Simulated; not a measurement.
**C3H9F2NSi: molecular dynamics**

Purpose: to follow the molecule's vibrations and see whether its bonds hold. The start is relaxed first. Runs: 141 steps of 0.25 fs under a Nosé-Hoover thermostat at 1000 K; 196 steps of 0.5 fs at constant energy, with velocities drawn for 300 K. SMILES of the start: CN(C)[Si](C)(F)F.

Program: an electronic-structure code. Level of theory: RKS r2SCAN-D4/STO-3G. These are calculated values, not measurements.

**1. The structure to begin with**

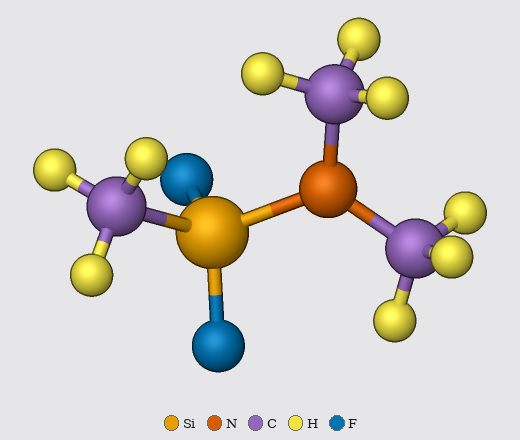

Start, viewed from a chosen angle; silicon amber, nitrogen orange, carbon purple, hydrogen yellow, fluorine blue.

Coordinates:

```xyz
16

Si    0.0000    0.0000    0.0000
N     0.0000    0.0000    1.8200
C    -1.2162   -0.3762    2.5550
H    -1.8642   -0.9999    1.9045
H    -0.9378   -0.9533    3.4614
H    -1.7663    0.5401    2.8549
C     1.2162    0.3762    2.5550
H     1.4641   -0.4163    3.2916
H     2.0585    0.4943    1.8418
H     1.0457    1.3351    3.0874
F     1.4994    0.0000   -0.5295
F    -0.7489    1.2974   -0.5295
C    -0.8808   -1.5259   -0.6227
H    -1.3804   -2.0377    0.2261
H    -1.6409   -1.2332   -1.3768
H    -0.1449   -2.2146   -1.0879
```

**2. Relaxing the start**

input.yaml reads:

```yaml
crystal:
  periodic: [false, false, false]
  atoms:
    - { symbol: Si, position_ang: [0.0, 0.0, 0.0] }
    - { symbol: "N", position_ang: [0.0, 0.0, 1.82] }
    - { symbol: C, position_ang: [-1.2162, -0.3762, 2.555] }
    - { symbol: H, position_ang: [-1.8642, -0.9999, 1.9045] }
    - { symbol: H, position_ang: [-0.9378, -0.9533, 3.4614] }
    - { symbol: H, position_ang: [-1.7663, 0.5401, 2.8549] }
    - { symbol: C, position_ang: [1.2162, 0.3762, 2.555] }
    - { symbol: H, position_ang: [1.4641, -0.4163, 3.2916] }
    - { symbol: H, position_ang: [2.0585, 0.4943, 1.8418] }
    - { symbol: H, position_ang: [1.0457, 1.3351, 3.0874] }
    - { symbol: F, position_ang: [1.4994, 0.0, -0.5295] }
    - { symbol: F, position_ang: [-0.7489, 1.2974, -0.5295] }
    - { symbol: C, position_ang: [-0.8808, -1.5259, -0.6227] }
    - { symbol: H, position_ang: [-1.3804, -2.0377, 0.2261] }
    - { symbol: H, position_ang: [-1.6409, -1.2332, -1.3768] }
    - { symbol: H, position_ang: [-0.1449, -2.2146, -1.0879] }
basis:
  gaussian: { orbitals: STO-3G }
hamiltonian:
  xc: r2scan
  dispersion: d4
relax:
  f_tol: 0.02
  max_steps: 40
output:
  orbitals: {}
```

On the command line:

```sh
> dft run input.yaml --threads 1 --pin off --max-ram 2048MiB --backend cpu --events-out ev --progress --plain --runs-dir out
```

Standard output, shortened:

```text
Warning: RAYON_NUM_THREADS=1 ignored (pool sized by the plan → 1); use --threads N
[...]
Functional definition: r2SCAN
[...]
715 factors; integrals over basis functions are off by at most 1.0e-5 eV
[...]
mean field -17828.22943354 eV, -655.1753472748 hartree, gradient 1.8e-5 eV, S^2 0.000000; 0 other end points of the search recorded, 0 dependent functions left out
[...]
reference -17828.22944045 eV, -655.1753475285 hartree; 33, 33 occupied and 15, 15 virtual orbitals, 715 factors
relax step   1: F+E_penalty+E_count = -17828.32749541 eV  Δ(F+E_penalty+E_count) = +0.000e0 eV  max|allowed force component| = 3.405e0 eV/Å  Δτ_max = 0.0000 Å  (22 SCF iters, accepted)
[...]
relax step   5: F+E_penalty+E_count = -17828.70418958 eV  Δ(F+E_penalty+E_count) = -1.440e-2 eV  max|allowed force component| = 2.316e-1 eV/Å  Δτ_max = 0.0891 Å  (23 SCF iters, accepted)
[...]
relax step   9: F+E_penalty+E_count = -17828.73243822 eV  Δ(F+E_penalty+E_count) = -2.359e-3 eV  max|allowed force component| = 1.602e-1 eV/Å  Δτ_max = 0.0505 Å  (25 SCF iters, accepted)
[...]
relax step  13: F+E_penalty+E_count = -17828.73259992 eV  Δ(F+E_penalty+E_count) = +2.562e-3 eV  max|allowed force component| = 2.665e-1 eV/Å  Δτ_max = 0.1423 Å  (24 SCF iters, rejected (line search))
[...]
relax step  17: F+E_penalty+E_count = -17828.74028591 eV  Δ(F+E_penalty+E_count) = -2.590e-3 eV  max|allowed force component| = 7.004e-2 eV/Å  Δτ_max = 0.1140 Å  (24 SCF iters, accepted)
relax step  18: F+E_penalty+E_count = -17828.73029794 eV  Δ(F+E_penalty+E_count) = +9.988e-3 eV  max|allowed force component| = 5.518e-1 eV/Å  Δτ_max = 0.1957 Å  (23 SCF iters, rejected (line search))
relax step  19: F+E_penalty+E_count = -17828.72712166 eV  Δ(F+E_penalty+E_count) = +1.316e-2 eV  max|allowed force component| = 4.498e-1 eV/Å  Δτ_max = 0.0979 Å  (24 SCF iters, rejected (line search))
```

**3. The output, continued: start relaxed**

The log, continued, shortened:

```text
relax step  20: F+E_penalty+E_count = -17828.74212941 eV  Δ(F+E_penalty+E_count) = -1.843e-3 eV  max|allowed force component| = 1.824e-2 eV/Å  Δτ_max = 0.0477 Å  (24 SCF iters, accepted)
[...]
relax step  23: F+E_penalty+E_count = -17828.74770234 eV  Δ(F+E_penalty+E_count) = -2.433e-3 eV  max|allowed force component| = 8.984e-2 eV/Å  Δτ_max = 0.0849 Å  (24 SCF iters, accepted)
[...]
relax step  26: F+E_penalty+E_count = -17828.75018339 eV  Δ(F+E_penalty+E_count) = -1.541e-3 eV  max|allowed force component| = 1.166e-1 eV/Å  Δτ_max = 0.0761 Å  (24 SCF iters, accepted)
[...]
relax step  29: F+E_penalty+E_count = -17828.75234819 eV  Δ(F+E_penalty+E_count) = -4.061e-4 eV  max|allowed force component| = 4.203e-2 eV/Å  Δτ_max = 0.0560 Å  (24 SCF iters, accepted)
[...]
Atom 6 at     1.109359     0.486370     2.571570 Å, force    -0.001290    -0.001013    -0.000693 eV/Å
Atom 7 at     1.274674     0.113115     3.598687 Å, force    -0.000105     0.000352    -0.000839 eV/Å
Atom 8 at     2.080751     0.504080     2.047808 Å, force    -0.000362     0.000283     0.000465 eV/Å
Atom 9 at     0.738171     1.531559     2.652780 Å, force     0.000541     0.000071     0.000392 eV/Å
Atom 10 at     1.709492    -0.382553    -0.402832 Å, force    -0.004526     0.000646     0.001656 eV/Å
Atom 11 at    -0.258354     1.303644    -0.362574 Å, force     0.002091    -0.005767     0.001358 eV/Å
Atom 12 at    -0.985050    -1.476013    -0.686216 Å, force    -0.003418    -0.002461    -0.004924 eV/Å
Atom 13 at    -0.903548    -2.439456    -0.171945 Å, force    -0.000477     0.005267    -0.002634 eV/Å
Atom 14 at    -2.030646    -1.153505    -0.633477 Å, force     0.007187    -0.001910     0.000125 eV/Å
Atom 15 at    -0.742183    -1.638311    -1.742218 Å, force    -0.001669     0.001234     0.008113 eV/Å
Dipole moment:    -0.186396     0.006991     0.017212 e Å
```

Wall time 3.6 min (1 thread of Arm Neoverse V2, shared host); peak memory 0.18 GiB.

The steps of the relaxation, one in 2:

```
step  energy from step 1 (eV)  largest force component (eV/Å)
   1                   0.0000                          3.4049
   3                  -0.3385                          0.2510
   5                  -0.3767                          0.2316
   7                  -0.3955                          0.2508
   9                  -0.4049                          0.1602
  11                  -0.4073                          0.0165
 13x                  -0.4051                          0.2665
  15                  -0.4088                          0.1345
  17                  -0.4128                          0.0700
 19x                  -0.3996                          0.4498
  21                  -0.4160                          0.1586
  23                  -0.4202                          0.0898
  25                  -0.4211                          0.0387
  27                  -0.4238                          0.0787
  29                  -0.4249                          0.0420
  31                  -0.4250                          0.0081
```

Step 1 is the start. 4 steps were tried and not accepted (13, 18, 19, 24; marked x where the table lists them).

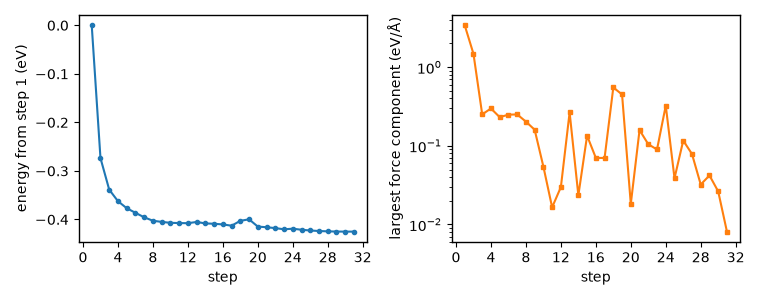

Energy and largest force along the relaxation.

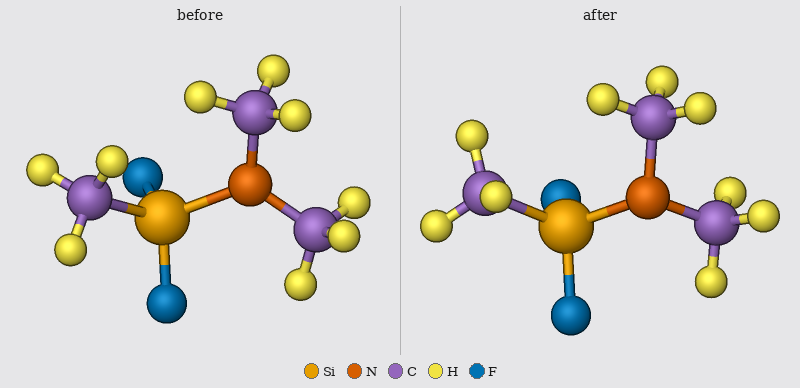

Before and after, at one scale.

After: Bond lengths (14 of 15 bonds, heavy atoms first): Si1–N2 1.771 Å, N2–C3 1.493 Å, N2–C7 1.495 Å, Si1–F11 1.630 Å, Si1–F12 1.635 Å, Si1–C13 1.875 Å, C3–H4 1.103 Å, C3–H5 1.105 Å, C3–H6 1.112 Å, C7–H8 1.105 Å, C7–H9 1.104 Å, C7–H10 1.112 Å, C13–H14 1.095 Å, C13–H15 1.095 Å. Angles (14 of 27 angles, heavy atoms first): Si1–N2–C3 116.4°, Si1–N2–C7 114.4°, C3–N2–C7 110.0°, N2–Si1–F11 105.9°, N2–Si1–F12 113.0°, N2–Si1–C13 109.3°, F11–Si1–F12 105.1°, F11–Si1–C13 112.7°, F12–Si1–C13 110.8°, N2–C3–H4 109.5°, N2–C3–H5 109.6°, N2–C3–H6 114.0°, N2–C7–H8 109.8°, N2–C7–H9 108.9°.

**4. Run 1**

141 steps of 0.25 fs under a Nosé-Hoover thermostat at 1000 K, from the relaxed start.

input.yaml reads:

```yaml
crystal:
  periodic: [false, false, false]
  atoms:
    - { symbol: Si, position_ang: [0.163378, -0.210836, 0.085519] }
    - { symbol: "N", position_ang: [0.182154, -0.432082, 1.842283] }
    - { symbol: C, position_ang: [-1.146279, -0.462689, 2.522763] }
    - { symbol: H, position_ang: [-1.815569, -1.160594, 1.992672] }
    - { symbol: H, position_ang: [-1.022814, -0.824487, 3.560013] }
    - { symbol: H, position_ang: [-1.650036, 0.527757, 2.576466] }
    - { symbol: C, position_ang: [1.109359, 0.48637, 2.57157] }
    - { symbol: H, position_ang: [1.274674, 0.113115, 3.598687] }
    - { symbol: H, position_ang: [2.080751, 0.50408, 2.047808] }
    - { symbol: H, position_ang: [0.738171, 1.531559, 2.65278] }
    - { symbol: F, position_ang: [1.709492, -0.382553, -0.402832] }
    - { symbol: F, position_ang: [-0.258354, 1.303644, -0.362574] }
    - { symbol: C, position_ang: [-0.98505, -1.476013, -0.686216] }
    - { symbol: H, position_ang: [-0.903548, -2.439456, -0.171945] }
    - { symbol: H, position_ang: [-2.030646, -1.153505, -0.633477] }
    - { symbol: H, position_ang: [-0.742183, -1.638311, -1.742218] }
basis:
  gaussian: { orbitals: STO-3G }
hamiltonian:
  xc: r2scan
  dispersion: d4
md:
  timestep: 0.25
  n_steps: 141
  ensemble: nvt_nose_hoover
  temperature: 1000.0
  initial_velocities: maxwell_boltzmann
  seed: 725658
  nose_hoover: { tau: 100.0, chain_length: 3 }
```

On the command line:

```sh
> dft run input.yaml --threads 1 --pin off --max-ram 2048MiB --backend cpu --events-out ev --progress --plain --runs-dir out
```

Standard output, shortened:

```text
Warning: RAYON_NUM_THREADS=1 ignored (pool sized by the plan → 1); use --threads N
[...]
[... 1 set-up line as earlier in the session ...]
[...]
715 factors; integrals over basis functions are off by at most 1.0e-5 eV
[...]
mean field -17828.65456199 eV, -655.1909704569 hartree, gradient 5.5e-5 eV, S^2 0.000000; 0 other end points of the search recorded, 0 dependent functions left out
[...]
reference -17828.65456878 eV, -655.1909707064 hartree; 33, 33 occupied and 15, 15 virtual orbitals, 715 factors
md step     0: t =     0.00 fs  T =  1000.0 K  F+E_penalty+E_count = -17828.75249330 eV  E_kin = 1.809640 eV  conserved = -17826.94285331 eV  (22 SCF iters)
[...]
md step    17: t =     4.25 fs  T =   398.2 K  F+E_penalty+E_count = -17827.66164884 eV  E_kin = 0.720680 eV  conserved = -17826.94127952 eV  (21 SCF iters)
[...]
md step    34: t =     8.50 fs  T =   537.1 K  F+E_penalty+E_count = -17827.91170953 eV  E_kin = 0.972006 eV  conserved = -17826.94155213 eV  (21 SCF iters)
[...]
md step    51: t =    12.75 fs  T =   462.8 K  F+E_penalty+E_count = -17827.77216724 eV  E_kin = 0.837486 eV  conserved = -17826.94098874 eV  (20 SCF iters)
[...]
md step    68: t =    17.00 fs  T =   461.8 K  F+E_penalty+E_count = -17827.76572761 eV  E_kin = 0.835631 eV  conserved = -17826.94085379 eV  (20 SCF iters)
md step    69: t =    17.25 fs  T =   489.9 K  F+E_penalty+E_count = -17827.81641975 eV  E_kin = 0.886603 eV  conserved = -17826.94093025 eV  (21 SCF iters)
```

**5. More of the same log: dynamics from the start**

The log, continued, shortened:

```text
md step    70: t =    17.50 fs  T =   522.3 K  F+E_penalty+E_count = -17827.87477919 eV  E_kin = 0.945226 eV  conserved = -17826.94105122 eV  (20 SCF iters)
[...]
md step    88: t =    22.00 fs  T =   569.7 K  F+E_penalty+E_count = -17827.95053816 eV  E_kin = 1.031005 eV  conserved = -17826.94120943 eV  (20 SCF iters)
[...]
md step   106: t =    26.50 fs  T =   308.7 K  F+E_penalty+E_count = -17827.47049401 eV  E_kin = 0.558702 eV  conserved = -17826.94072487 eV  (20 SCF iters)
[...]
md step   124: t =    31.00 fs  T =   533.3 K  F+E_penalty+E_count = -17827.86553473 eV  E_kin = 0.965004 eV  conserved = -17826.94126061 eV  (20 SCF iters)
[...]
md step   140: t =    35.00 fs  T =   380.6 K  F+E_penalty+E_count = -17827.57843772 eV  E_kin = 0.688691 eV  conserved = -17826.94112050 eV  (19 SCF iters)
[...]
Atom 6 at     1.166145     0.564961     2.444099 Å, force    -0.696253    -0.918043    -0.699182 eV/Å
Atom 7 at     1.410278     0.009305     3.366707 Å, force     0.122947     1.377726     0.783162 eV/Å
Atom 8 at     2.080086     0.501280     1.807218 Å, force    -0.380091     0.261627     0.056318 eV/Å
Atom 9 at     0.792602     1.631402     2.465994 Å, force     0.754875    -0.576520     1.008477 eV/Å
Atom 10 at     1.701809    -0.427655    -0.256020 Å, force     0.035528    -0.047146    -0.355645 eV/Å
Atom 11 at    -0.174259     1.302670    -0.380137 Å, force    -0.295656     1.391306    -0.515846 eV/Å
Atom 12 at    -1.040471    -1.443835    -0.784012 Å, force     2.203935     0.789738    -1.200152 eV/Å
Atom 13 at    -0.555691    -2.390243    -0.470977 Å, force    -1.022505    -0.122047    -0.519681 eV/Å
Atom 14 at    -2.056547    -1.331710    -0.433633 Å, force    -0.551749    -0.362994     0.143069 eV/Å
Atom 15 at    -0.999335    -1.326334    -1.934168 Å, force    -0.090762    -0.345716     2.229496 eV/Å
Dipole moment:    -0.218808    -0.048246     0.071635 e Å
```

It took 15 min on 1 thread of Arm Neoverse V2, shared host; peak memory 0.14 GiB.

**6. Frames and traces**

One step in 11; energies are changes from step 0:

```
time (fs)  T (K)  potential energy change (meV/atom)  conserved energy change (meV/atom)
      0.0   1000                                 0.0                                0.00
      2.8    570                                48.8                                0.12
      5.5    313                                77.8                                0.11
      8.2    496                                57.2                                0.09
     11.0    645                                40.5                                0.06
     13.8    425                                65.5                                0.09
     16.5    420                                66.3                                0.13
     19.2    747                                29.6                                0.03
     22.0    570                                50.1                                0.10
     24.8    350                                75.3                                0.10
     27.5    404                                69.4                                0.11
     30.2    595                                48.3                                0.05
     33.0    459                                64.1                                0.08
     35.2    373                                74.2                                0.12
```

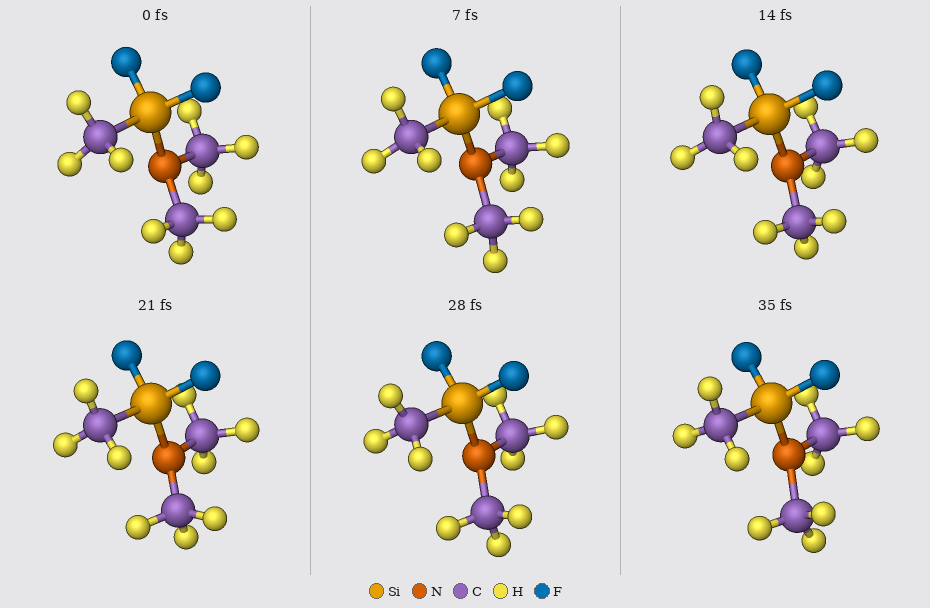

Six frames of the run, seen from a free direction. Sticks join atoms within a bonding distance in each frame.

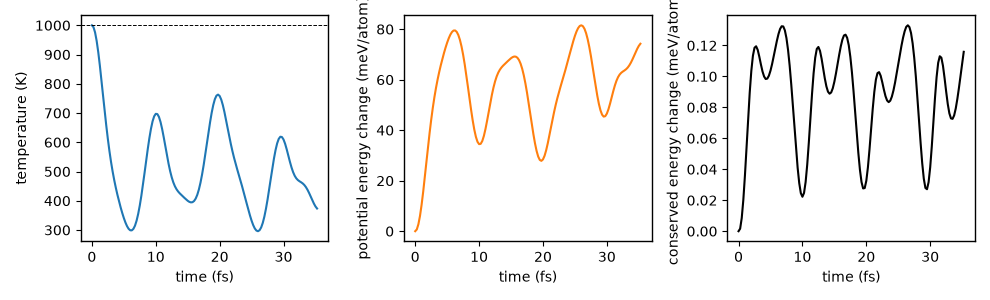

Time series of the run, each on its own scale. The dashed line is the set temperature.

**7. Snapshots as a file**

Positions (Å) and forces (eV/Å):

```xyz
16
time_fs=6.0 T=299 dE=1.2711
Si    0.151   -0.251    0.107    0.459    3.050   -1.630
N     0.194   -0.396    1.793   -1.567   -0.328    3.876
C    -1.172   -0.499    2.534    1.114   -1.233    1.609
H    -1.706   -1.371    2.123   -0.623    0.822   -1.020
H    -1.263   -0.805    3.658    1.888    0.642   -1.606
H    -1.653    0.482    2.547   -0.979    0.190   -0.760
C     1.127    0.493    2.514    1.145    1.152    1.972
H     1.291    0.195    3.576    0.132   -1.105   -0.542
H     2.119    0.541    2.022   -0.239   -0.364   -0.110
H     0.883    1.560    2.757   -0.894    0.017   -1.302
F     1.702   -0.386   -0.372    0.053   -0.102   -0.131
F    -0.250    1.352   -0.376    0.393   -2.234    0.536
C    -0.958   -1.456   -0.660   -1.271   -2.496   -3.186
H    -1.046   -2.531   -0.417    1.182    0.406    0.894
H    -2.010   -1.212   -0.624   -0.615    1.058    0.062
H    -0.738   -1.531   -1.775   -0.179    0.526    1.335
16
time_fs=11.8 T=556 dE=0.8109
Si    0.142   -0.257    0.111    0.154    2.912   -0.675
N     0.173   -0.369    1.821   -1.115   -0.757    1.066
C    -1.174   -0.542    2.553   -0.172    1.973   -4.767
H    -1.737   -1.350    2.011    0.671   -0.045    0.982
H    -1.006   -0.699    3.583   -0.005   -0.483    2.052
H    -1.851    0.369    2.340    0.941   -0.860    1.074
C     1.164    0.521    2.500   -0.885   -0.579   -0.158
H     1.347    0.017    3.461    0.089    0.941    0.653
H     2.116    0.486    1.948   -0.012    0.078   -0.300
H     0.802    1.583    2.543    0.427   -0.402    0.660
F     1.696   -0.391   -0.344    0.305   -0.127   -0.213
F    -0.235    1.363   -0.380    0.364   -2.423    0.550
C    -0.976   -1.480   -0.687   -1.642    0.947    0.903
H    -0.889   -2.539   -0.408   -0.184    0.419    0.066
H    -2.017   -1.057   -0.595    0.834   -1.101    0.139
H    -0.738   -1.337   -1.706    0.231   -0.493   -2.032
16
time_fs=17.5 T=522 dE=0.8777
Si    0.136   -0.232    0.107   -0.179    1.124    0.192
N     0.131   -0.357    1.872    1.258   -0.217   -2.882
C    -1.159   -0.555    2.514    1.770   -0.199    2.676
H    -1.654   -1.427    2.079    0.226   -1.051    0.404
H    -0.801   -0.651    3.615   -2.035   -0.230   -1.425
H    -1.919    0.204    2.375   -0.488    1.560    0.421
C     1.185    0.533    2.486   -1.096   -1.831   -0.430
H     1.430    0.079    3.473    0.023    0.946    0.010
H     2.070    0.445    1.816   -0.211    0.205    0.292
H     0.806    1.558    2.486    0.414    0.813    0.804
F     1.695   -0.398   -0.320    0.350   -0.108   -0.154
F    -0.215    1.336   -0.375    0.109   -1.147    0.251
C    -1.011   -1.484   -0.728    2.348    2.325   -1.363
H    -0.763   -2.469   -0.359   -0.456   -0.659   -0.210
H    -1.993   -1.114   -0.522   -1.283   -0.496    0.031
H    -0.762   -1.308   -1.825   -0.749   -1.034    1.384
16
time_fs=23.5 T=450 dE=1.0204
Si    0.128   -0.193    0.104    0.180   -1.795   -0.219
N     0.115   -0.348    1.867    1.931    0.640   -1.319
C    -1.133   -0.567    2.506   -2.401   -0.950    3.241
H    -1.463   -1.629    2.308   -0.747    1.285   -0.952
H    -1.030   -0.689    3.594    0.976    0.274    0.591
H    -1.945    0.246    2.531    0.546   -1.061   -1.282
C     1.174    0.517    2.466   -0.229    2.302    0.750
H     1.526    0.358    3.508   -0.123   -1.675   -0.342
H     2.004    0.459    1.740    0.344   -0.010    0.349
H     0.951    1.630    2.621   -0.511   -0.817   -1.137
F     1.699   -0.407   -0.297   -0.061   -0.052   -0.030
F    -0.193    1.289   -0.366   -0.425    1.572   -0.444
C    -1.016   -1.441   -0.771   -0.594   -1.670    1.436
H    -0.767   -2.467   -0.394    0.193    0.761   -0.216
H    -2.096   -1.374   -0.487    0.805    0.599   -0.382
H    -0.944   -1.538   -1.859    0.114    0.597   -0.043
16
time_fs=29.5 T=619 dE=0.7260
Si    0.122   -0.175    0.099    0.453   -3.406   -0.441
N     0.138   -0.329    1.829   -0.937   -0.595    1.224
C    -1.146   -0.601    2.583    0.433   -0.016   -1.128
H    -1.502   -1.602    2.276   -0.184    0.100   -0.141
H    -1.038   -0.653    3.666    0.544    0.262    0.481
H    -1.939    0.137    2.349   -0.127    0.018    0.133
C     1.159    0.540    2.458    1.113   -0.467   -0.226
H     1.563    0.207    3.442   -0.751   -0.080   -0.152
H     2.024    0.473    1.775    0.194    0.003   -0.114
H     0.935    1.610    2.503   -0.560    0.649    0.395
F     1.702   -0.417   -0.275   -0.269   -0.019   -0.143
F    -0.178    1.270   -0.365   -0.733    3.340   -1.028
C    -1.026   -1.425   -0.790   -0.666   -0.988    1.417
H    -0.688   -2.399   -0.451    0.398   -0.580    0.343
H    -2.097   -1.471   -0.518    0.347    0.850    0.453
H    -1.072   -1.574   -1.854    0.744    0.928   -1.071
16
time_fs=35.2 T=373 dE=1.1876
Si    0.121   -0.194    0.089   -0.097   -1.192   -0.390
N     0.145   -0.322    1.815   -1.598   -1.261    0.563
C    -1.154   -0.634    2.637    2.211    1.744   -1.191
H    -1.589   -1.555    2.225    0.719   -1.277    1.047
H    -0.886   -0.532    3.770   -1.181   -0.587   -2.260
H    -1.941    0.035    2.239   -0.134    1.125    1.302
C     1.166    0.565    2.444   -0.696   -0.918   -0.699
H     1.410    0.009    3.367    0.123    1.378    0.783
H     2.080    0.501    1.807   -0.380    0.262    0.056
H     0.793    1.631    2.466    0.755   -0.577    1.008
F     1.702   -0.428   -0.256    0.035   -0.047   -0.356
F    -0.174    1.303   -0.380   -0.296    1.391   -0.516
C    -1.040   -1.444   -0.784    2.204    0.790   -1.200
H    -0.556   -2.390   -0.471   -1.022   -0.122   -0.520
H    -2.057   -1.332   -0.434   -0.552   -0.363    0.143
H    -0.999   -1.326   -1.934   -0.091   -0.346    2.229
```

Reading of run 1. Against a set 1000 K the second half averages 509 K with a spread of 131 K; 58 meV/atom has gone into potential energy, and a thermostat that acts over some 100 fs has not made it up in 35 fs. The conserved energy strays from its start by at most 0.13 meV/atom, 0.2 % of the mean kinetic energy, so a step of 0.25 fs is short enough over this time. The bonding pattern survives the run.

(Continued in part 2 of 2.)
